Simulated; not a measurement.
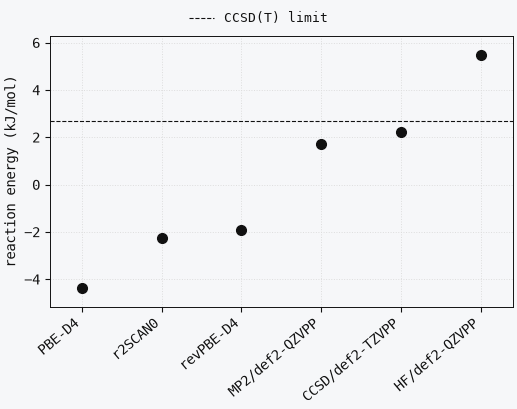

Electronic reaction energy of CH₉BOSi₂ (CBO[SiH2][SiH3]) + NH₃ (N) → CH₆BN (CBN) + Si₂H₆O (O[SiH2][SiH3]) (SMILES in brackets) at several levels (functionals in def2-TZVPP unless a basis is named), isolated molecules at PBE0-D4 triple-zeta geometries, minima by their frequencies, no zero-point or thermal terms. The line is frozen-core CCSD(T) at the basis limit (MP2 extrapolated from triple and quadruple zeta, plus CCSD(T) less MP2 in a smaller set). No dispersion term is added to r2SCAN0. The distance of MP2/def2-QZVPP and CCSD/def2-TZVPP to the limit includes basis error.

What do zero-point energy and temperature add?

Answer. Zero-point change 4.5 kJ/mol; at 298.15 K and 1 bar the CCSD(T) limit plus thermal terms gives an enthalpy of reaction of 3.7 and a free energy of 2.4 kJ/mol (harmonic PBE0-D4 modes, ideal gas).

What range do the values span, the line included?

Answer. From −4.4 kJ/mol (PBE-D4) to 5.5 kJ/mol (HF/def2-QZVPP).

Note: one conformer of each flexible molecule.
